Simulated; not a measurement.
# Al₄Pt: single-point calculation

The run: single-point calculation of Al₄Pt (Im-3m, 5 atoms in the cell). Method and program: DFT, PBE, plane waves, PAW, no spin polarisation.

The structure was made by a generator, so it may or may not be a known phase. Figures and captions count atoms from 1; the log counts them from 0 in places.

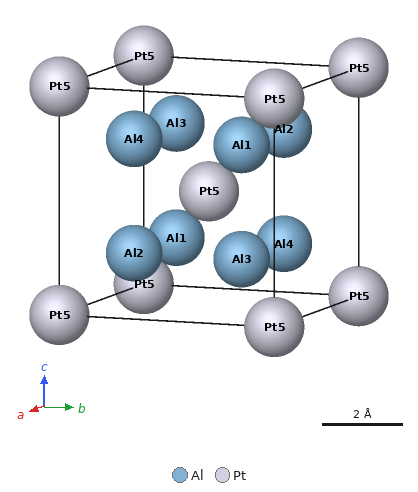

**Figure 1.** The structure (spheres-only view of the cell 2 times as large as that of the calculation, set on its symmetry axes, seen slightly off an axis; atoms are numbered from 1 in the order of the input).

## Results in brief

```csv
quantity,value
outcome,converged
space group (tolerance 0.01 Å),Im-3m (229)
electrons treated,30
free energy,−14674.0397 eV
Fermi energy,8.442 eV
gap on the k-point mesh,none (metallic)
pressure,−0.02 GPa
largest force (length of the vector),under 0.001 eV/Å
hardware,"1 thread of Arm Neoverse V1, 24 GiB of memory available, shared host"
wall time,5.9 s
peak memory,0.36 GiB
```

## Notes

Settings chosen away from the usual ones: scf.initial_density.chi_scale set to 0.0. Spin–orbit coupling is left out, which matters for Pt.

## Input
```yaml
crystal:
  lattice:
    - [-2.9056320868, 2.9056320868, 2.9056320868]
    - [2.9056320868, -2.9056320868, 2.9056320868]
    - [2.9056320868, 2.9056320868, -2.9056320868]
  atoms:
    - { symbol: Al, position: [0.5, 0.5, 0.5] }
    - { symbol: Al, position: [0.5, 0.0, 0.0] }
    - { symbol: Al, position: [0.0, 0.0, 0.5] }
    - { symbol: Al, position: [0.0, 0.5, 0.0] }
    - { symbol: Pt, position: [0.0, 0.0, 0.0] }
basis:
  ecutwfc: 420
kpoints:
  mp_grid: { grid: [10, 10, 10] }
hamiltonian:
  xc: pbe
scf:
  occupations: { method: gaussian, width: 0.1 }
  initial_density: { chi_scale: 0.0 }
output:
  forces: true
  eigenvalues: true
  stress: true
```

Launch command:
```bash
dft run input.yaml --threads 1 --pin off --max-ram 2560MiB --backend cpu --events-out ev --progress --plain --runs-dir out
```

## Log
```
Engine: dft, aarch64-unknown-linux-gnu
Pseudopotentials: kind: paw
Pseudopotential: Al, paw, valence charge 3, recommended cutoff 420 eV (normal), Al.paw
Pseudopotential: Pt, paw, valence charge 18, recommended cutoff 420 eV (normal), Pt.paw
Functional definition: PBE
  parameter kappa = 0.804
  parameter beta = 0.06672455060314922
  exchange = pbe_x(kappa = kappa, mu = beta*pi^2/3)
  correlation = pbe_c(beta = beta)
Crystal: 5 atoms, lattice volume = 98.125 Å³
Basis set: ecut = 420 eV, 1961 PW (Γ), exchange–correlation on 72×72×72 points (8 copies of the dense FFT grid, shifted against one another)
Bands: 20, of which v1, the nominal top of the filled ones, is band 15 counted from 1 (14 counted from 0)
Symmetry: 48 space group operations
Space group: Im-3m (ITA 229), of the structure as read, at distance tolerance 4.6e-5 Å
k-points: 47 of 1000
Non-local potential: Al, projectors of the file, l = 0: 2, l = 1: 2, l = 2: 1
Non-local potential: Pt, projectors of the file, l = 0: 3, l = 1: 2, l = 2: 2, l = 3: 1
PAW form: soft (Blöchl's): semilocal exchange-correlation on the pseudo side does not see the compensation charge
PAW one-centre angular grid: Al, 110 points (default); XC on 64 Gauss nodes
PAW one-centre angular grid: Pt, 590 points (default); XC on 64 Gauss nodes
Initial density: superposition of atomic densities (chi_scale 0, normalization cell)
Initial wavefunctions: pseudopotential atomic-orbital guess
Functional: x = pbe(κ = 0.804, μ = 0.2195149727645171), c = pbe(β = 0.06672455060314922)
SCF iter   1: F=—  HF=-14674.736922 eV  |F-HF|=—  |Δ(HF+E_count)|=         —  Δρ=5.40e-2  dr2=2.96e0  ethr=3.10e-3  ⟨swp⟩=6.0  Hψ=4750  notcnv=0
preconditioner: auto → Kerker (q_TF=auto, 2.239 Å⁻¹)  [metal: Δε(μ)=0.020 eV  Ē_g=6.710 eV  σ=0.100 eV  W_gap=0.11  n_scr=18 (ndim 8)  ℏωp=17.6 eV  f_vac=0.000  D(μ)=2.01/eV (n_scr^D=12)]
SCF iter   2: F=—  HF=-14674.155009 eV  |F-HF|=—  |Δ(HF+E_count)|=   5.82e-1  Δρ=1.89e-2  dr2=4.32e-1  ethr=3.10e-3  ⟨swp⟩=2.5  Hψ=2228  notcnv=0  defer=18
SCF iter   3: F=—  HF=-14674.092335 eV  |F-HF|=—  |Δ(HF+E_count)|=   6.27e-2  Δρ=1.17e-2  dr2=1.67e-1  ethr=1.44e-3  ⟨swp⟩=1.0  Hψ=929  notcnv=0  defer=19
SCF iter   4: F=—  HF=-14674.039720 eV  |F-HF|=—  |Δ(HF+E_count)|=   5.26e-2  Δρ=1.50e-3  dr2=2.36e-3  ethr=5.58e-4  ⟨swp⟩=2.1  Hψ=1508  notcnv=0  defer=19
SCF iter   5: F=—  HF=-14674.039632 eV  |F-HF|=—  |Δ(HF+E_count)|=   8.77e-5  Δρ=2.52e-4  dr2=4.03e-5  ethr=7.88e-6  ⟨swp⟩=2.3  Hψ=1785  notcnv=0  defer=19
SCF iter   6: F=—  HF=-14674.039666 eV  |F-HF|=—  |Δ(HF+E_count)|=   3.39e-5  Δρ=6.52e-5  dr2=4.69e-6  ethr=1.34e-7  ⟨swp⟩=2.7  Hψ=1629  notcnv=0  defer=19
SCF iter   7: F=—  HF=-14674.039666 eV  |F-HF|=—  |Δ(HF+E_count)|=   3.09e-7  Δρ=9.69e-6  dr2=1.36e-7  ethr=1.56e-8  ⟨swp⟩=2.8  Hψ=1655  notcnv=0  defer=19
SCF iter   8: F=-14674.039666 eV  HF=-14674.039666 eV  |F-HF|=4.27e-9  |Δ(HF+E_count)|=   2.05e-8  Δρ=2.18e-6  dr2=1.01e-8  ethr=3.33e-10  ⟨swp⟩=5.9  Hψ=3638  notcnv=0
SCF 1 converged in 8 iterations: F = -14674.039666 eV  dr2 = 1.01e-8
  greatest PAW one-centre occupation: 1.000 electrons in one spin orbital (limit 2), on the Pt atom at site 4 (counted from 0), in its partial waves of l = 0
SCF converged after 8 iterations
Free energy (F): -14674.039666 eV
Harris-Foulkes:  -14674.039666 eV  (|F-HF|=4.27e-9)
Internal energy: -14674.028274 eV  (E = F + TS)
E sigma→0 (E₀):  -14674.033970 eV
Entropy (-TS):   -0.011392 eV (-2.278 meV/atom)
Fermi energy:    8.442445 eV
--- Per-component energies (eV) ---
  E_band       = -368.491415
  E_kinetic    = 727.288446
  E_local      = -3323.664657  (includes V_loc(G=0)·N_el)
  E_nonlocal   = 238.661958
  E_hartree    = 1355.199040
  E_xc         = -419.606104
  E_vxc        = -417.260335  (∫ρ·V_xc dr)
  E_paw        = -11323.350230  (= ΣΔE_a)
  E_vpaw       = -303.912453  (= ΣTr[D̂ρ^β])
  E_aug_tail   = 0.000186  (compensation charges beyond the density's cutoff)
  E_ewald      = -1928.556913
  E_smearing   = -0.011392  (= −TS)
  E_closure    = -0.000000  (closes the sum)
  Σ components = -14674.039666   (vs F -14674.039666, Δ=0.00e0)
--- Forces (eV/Å), atoms counted from 1 ---
  atom   1  Al    -0.00000000     0.00000000     0.00000000
  atom   2  Al     0.00000000    -0.00000000    -0.00000000
  atom   3  Al    -0.00000000     0.00000000    -0.00000000
  atom   4  Al     0.00000000    -0.00000000     0.00000000
  atom   5  Pt    -0.00000000     0.00000000     0.00000000
  max |Σ_I F_I| component: 1.95e-30 eV/Å
--- Stress (GPa, compression-positive) ---
       -0.023108      -0.000000      -0.000000
       -0.000000      -0.023108       0.000000
        0.000000      -0.000000      -0.023108
  P = ⅓ Tr σ = -0.0231 GPa (-0.231 kbar)
--- Band table (eV; the first three rows and the last of 47) ---
  k-point 0: bands = ["-91.0831", "-45.3346", "-45.3346", "-45.3346", "-1.6439", "2.5071", "2.5071", "2.5071", "3.9164", "3.9164", "6.5022", "6.5022", "6.5022", "7.5143", "7.5143", "7.5143", "8.2785", "9.5583", "9.5583", "9.5583"]
  k-point 1: bands = ["-91.0831", "-45.3347", "-45.3347", "-45.3346", "-1.5561", "2.4717", "2.4828", "2.5529", "3.8769", "3.9050", "5.7834", "6.2639", "6.4790", "7.4369", "7.5272", "7.5531", "8.7569", "9.7147", "9.8852", "10.0094"]
  k-point 2: bands = ["-91.0831", "-45.3349", "-45.3347", "-45.3346", "-1.2971", "2.3830", "2.3902", "2.6869", "3.7911", "3.8789", "4.6219", "5.7425", "6.3740", "7.3412", "7.5547", "7.7417", "9.3200", "10.1678", "10.6758", "10.9942"]
  k-point 46: bands = ["-91.0831", "-45.3354", "-45.3354", "-45.3354", "1.7261", "2.6046", "2.6046", "2.6046", "2.8049", "2.8049", "3.1832", "3.1832", "3.1832", "6.8331", "6.8331", "11.9179", "11.9558", "11.9558", "11.9558", "12.7994"]
```

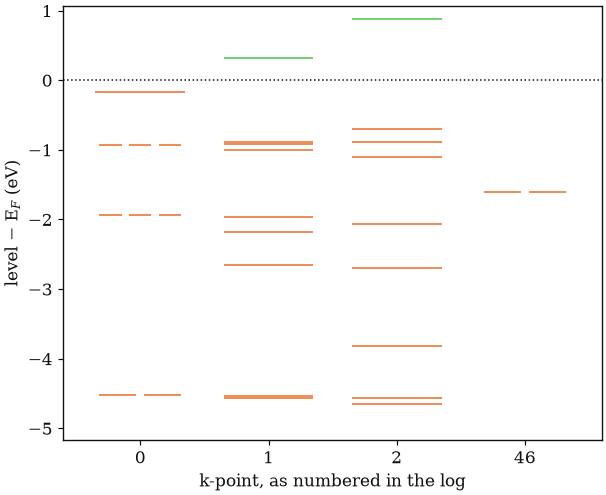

**Figure 2.** Kohn–Sham levels near the Fermi level (dotted) at the few k-points that the log prints; levels within 0.02 eV of each other stand side by side. The system is metallic on the full mesh.
